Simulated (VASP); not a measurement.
# Electron bands of 2H-WTe₂ bilayer

2H-WTe₂ bilayer; a = 3.501 Å in the plane. The bands below were computed with PBE in VASP (a plane-wave cutoff of 350 eV and 12 × 12 × 1 k-points). Dots are the computed points. Zero is the top of the valence band.

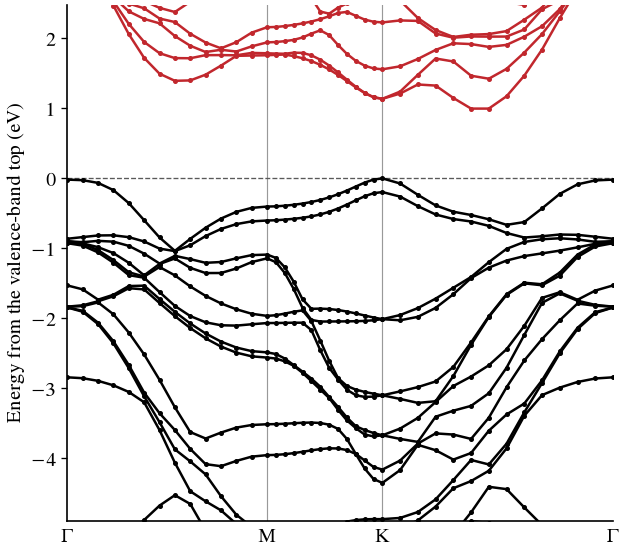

**Where on the path does the valence band peak?** At K.

**Where does the lowest empty state lie?** Between K and Γ (about 38 % of the way from K).

**Is the gap on this path direct, and how large is it?** Indirect, 1.00 eV; the smallest vertical gap is 1.14 eV.

PBE as a rule gives too small a gap, so the measured one is probably larger. Spin–orbit coupling is left out.

Cost of the run (VASP, SCF and bands, PBE+D3(BJ), Te2W, 6 atoms, k-mesh 12×12×1, cutoff 350 eV): 38 s of wall time on 4 MPI ranks of AMD EPYC 7R43 (Zen 3), shared host.
